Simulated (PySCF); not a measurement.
**Run report: CH9PS2Si2, excited-state calculation**

System: CH9PS2Si2.
Method: TDA BHandHLYP/6-31++G**, vertical, gas phase, core orbitals frozen in the response (PySCF 2.14.0).

The geometry comes from this level: GFN2-xTB. It belongs to a series of runs on one base structure; here: BHandHLYP/6-31++G**; 1 states, TDA.

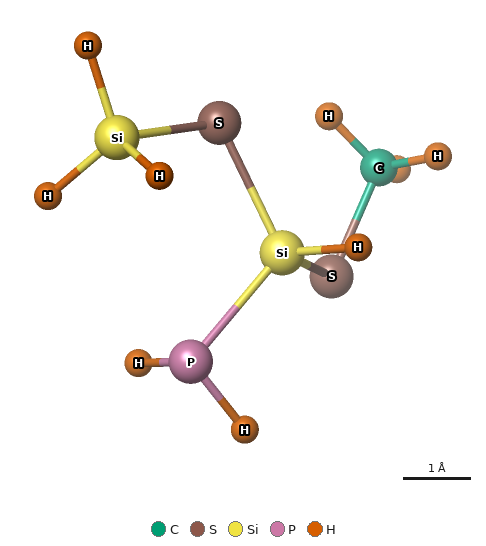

Figure 1. The structure (ball-and-stick view, seen at a tilt).

Input:
```
{"job": {"kind": "uv", "xc": "BHandHLYP", "basis": "6-31++G**", "nstates": 1, "ntriplets": 2, "tda": true}, "charge": 0, "multiplicity": 1}
C      2.804186     1.026987    -0.162995
S      2.224818    -0.694721    -0.234980
Si     0.276266    -0.495596     0.637698
P     -0.990046    -2.318494     0.334231
S     -0.651484     1.286806    -0.146088
Si    -2.753289     0.814953    -0.119719
H      2.057981     1.672445    -0.613723
H      3.730792     1.064055    -0.725050
H      2.978526     1.306579     0.870462
H      0.423395    -0.271139     2.076383
H     -0.739147    -2.426831    -1.021975
H      0.027493    -3.195627     0.646861
H     -3.340760     2.109109    -0.416956
H     -2.991683    -0.186351    -1.150384
H     -3.061460     0.315815     1.212907
```

The first line tells a small driver script what to run in PySCF; the rest is the geometry in Å.

Hardware: 1 CPU thread, shared host.

Launch command:
```bash
OMP_NUM_THREADS=1 python <driver script> task.json out
```

What the program printed:
```
coarse grid: 14792 points
cycle   1  E = -1760.2225272524  dE =  3.495e-01  |g| = 3.323e-01  |ddm| = 4.081e+00
cycle   2  E = -1760.2455108024  dE = -2.298e-02  |g| = 2.457e-01  |ddm| = 1.705e+00
cycle   3  E = -1760.2657782329  dE = -2.027e-02  |g| = 3.829e-02  |ddm| = 9.549e-01
cycle   4  E = -1760.2662991104  dE = -5.209e-04  |g| = 1.291e-02  |ddm| = 1.600e-01
cycle   5  E = -1760.2663594549  dE = -6.034e-05  |g| = 3.403e-03  |ddm| = 4.430e-02
cycle   6  E = -1760.2663630310  dE = -3.576e-06  |g| = 7.203e-04  |ddm| = 9.688e-03
final grid: 118832 points
cycle   7  E = -1760.1935597766  dE = -6.188e-06  |g| = 1.249e-03  |ddm| = 3.710e-02
cycle   8  E = -1760.1935600374  dE = -2.608e-07  |g| = 9.619e-04  |ddm| = 5.061e-03
cycle   9  E = -1760.1935602914  dE = -2.541e-07  |g| = 1.067e-04  |ddm| = 1.893e-03
cycle  10  E = -1760.1935602954  dE = -3.921e-09  |g| = 4.457e-05  |ddm| = 4.297e-04
cycle  11  E = -1760.1935602961  dE = -7.249e-10  |g| = 8.744e-06  |ddm| = 2.004e-04
```

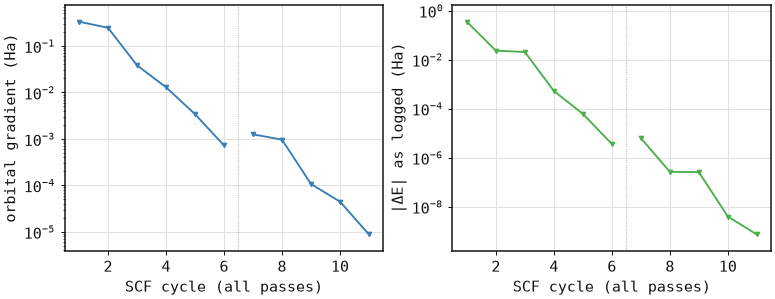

Figure 2. Convergence of the self-consistent field: orbital gradient and size of the energy change against the SCF cycle. The dotted line marks the change from a coarse to the final integration grid. The first 6 cycles use a coarse grid, the final grid takes over at cycle 7, and the field converges after 11 cycles in all.

```
converged SCF energy = -1760.1935602961

Static polarisability (au): isotropic 123.054, principal 95.306 127.626 146.229

Singlet excitations
state   eV       nm        f      main configurations
  1   5.5465    223.5   0.00895   H->L 0.54, H->L+3 0.16

Triplet excitations (Tamm-Dancoff, eV): 5.1947 5.5450
```

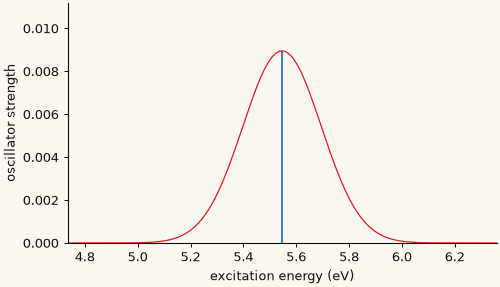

Figure 3. Computed excitations as sticks (degenerate states added up, dark ones marked on the axis), with a Gaussian envelope of 0.35 eV full width at half maximum, scaled to the tallest. Of the 1 states the lowest lies at 5.55 eV (f = 0.009); the strongest line is at 5.55 eV, or 224 nm (f = 0.009).

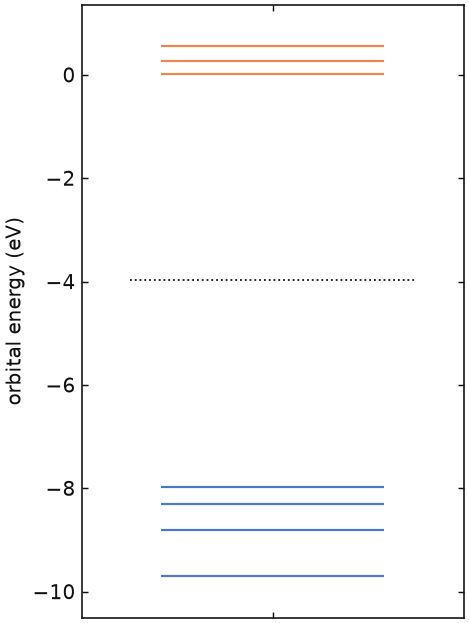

Figure 4. Orbital energies near the frontier; the dotted line parts filled from empty levels, and levels within 0.02 eV of each other stand side by side. Highest filled −7.97 eV, lowest empty 0.02 eV, 7.99 eV apart.

Summary:

| quantity | value |
| --- | --- |
| outcome | converged |
| total energy | −1760.193560 hartree |
| HOMO | −7.97 eV |
| LUMO | 0.02 eV |
| dipole moment | 0.88 D |
| mean polarisability | 123.05 a.u. |
| lowest singlet excitation | 5.55 eV |
| wall time | 24 s |
| peak memory | 0.81 GiB |

Remarks:

Settings chosen away from the usual ones: BHandHLYP/6-31++G**; 1 states, TDA.

Hardware: one thread of Arm Neoverse V1. The machine was shared with other jobs.
